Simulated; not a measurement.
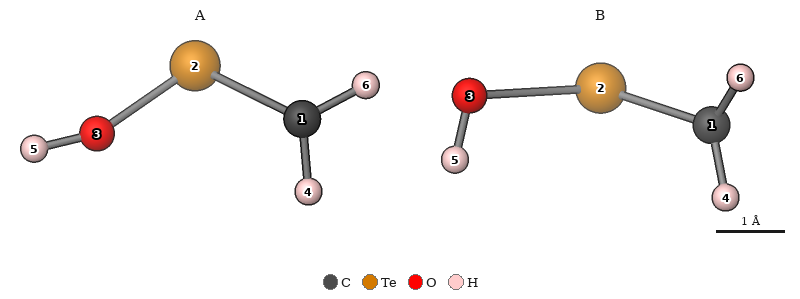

Two geometries of CH3OTe (charge −1), drawn at one scale. One is the start of a relaxation, the other its converged end. Style: ball-and-stick. Shown at a tilt.

These are results of RKS PBE-D4/def2-SVPD, not measurements. (force threshold 0.03 eV/Å; at most 250 steps)

### Which geometry has the lower energy?

Structure B is the relaxed one. The largest move after the best rigid fit is that of O3, 0.74 Å. Largest moves by element: O 0.74 Å, H 0.66 Å, C 0.48 Å, Te 0.42 Å. Some distances before and after: Te2–O3 1.875 → 2.255 Å, C1–Te2 2.172 → 2.022 Å, C1–H4 1.091 → 1.104 Å, O3–H5 0.970 → 0.975 Å. Among the angles between lasting bonds that change: Te2–O3–H5 157.3° → 101.1°, C1–Te2–O3 99.9° → 114.8°, Te2–C1–H4 109.0° → 119.7°. The energy falls by 215.0 kJ/mol in 14 geometry steps. The largest force component goes from 4.1 to 0.02 eV/Å.

Timing: the run behind this (6 atoms in its input) needed 28 s of wall time on 2 threads of Arm Neoverse V1. Launch command: `dft run in.yaml --threads 2 --pin off --events-out ev --progress --plain --max-ram 4352MiB`. The host was shared with other jobs. The program was a development build.
